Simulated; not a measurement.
# honeycomb SnTe, 1 layers: electron bands

Honeycomb SnTe, 1 layers, a = 4.180 Å in the plane. These bands were calculated with the PBE functional (a plane-wave cutoff of 420 eV and 12 × 12 × 1 k-points). Zero is the top of the valence band.

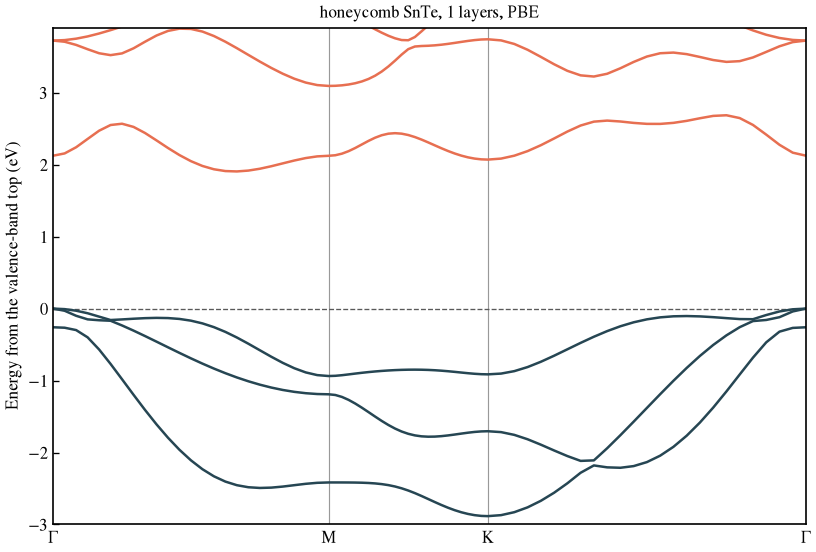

On the lines shown, the highest filled state is at Γ, the lowest empty one between M and Γ (about 33 % of the way from M). The gap between them is 1.91 eV and indirect; the smallest vertical gap is 2.12 eV, at Γ. The uppermost set of filled bands, three in number, spans 2.9 eV on these lines. PBE as a rule gives too small a gap, so the measured one is probably larger. Spin–orbit coupling is left out.

| point | highest filled (eV) | lowest empty (eV) | difference (eV) |
| --- | --- | --- | --- |
| Γ | 0.00 | 2.12 | 2.12 |
| M | −0.94 | 2.12 | 3.06 |
| K | −0.91 | 2.07 | 2.98 |

The run (SCF, bands and DOS, PBE, SnTe, 2 atoms, k-mesh 12×12×1, cutoff 420 eV) took 40 s on 2 threads of Arm Neoverse N1, shared host.
